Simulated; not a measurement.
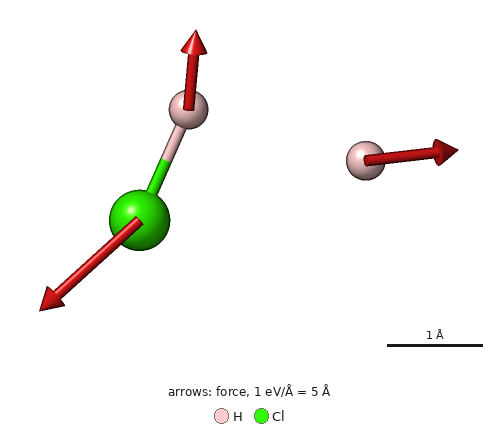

Starting geometry of H₂Cl (multiplicity 2) with the computed forces as red arrows. Style: ball-and-stick. Shown at a tilt.

The reaction that was planned forms H1–H3 and breaks H1–Cl2 (atoms numbered from 1 in input order).

The calculation used UKS PBE0-D4/def2-SVP. (held fixed: the distance between atoms 1 (H) and 3 (H), the distance between atoms 1 (H) and 2 (Cl), counting from 1; force threshold 0.04 eV/Å; at most 150 steps)

Is this structure relaxed? If not, where do the atoms go?

It isn't relaxed: the largest force vector, on the Cl atom, is 0.29 eV/Å. The final displacements have little in common with the starting forces (cosine between the two patterns 0.04). The energy falls by 0.052 eV in 5 geometry steps. Largest force component left free by the constraints: 0.13 eV/Å at the start, 0.0011 eV/Å at the end. An H atom moves most after the best rigid fit: 0.67 Å. Largest moves by element: H 0.67 Å, Cl 0.64 Å. The run took 1.6 s on 2 threads of Arm Neoverse V2, on a shared host.
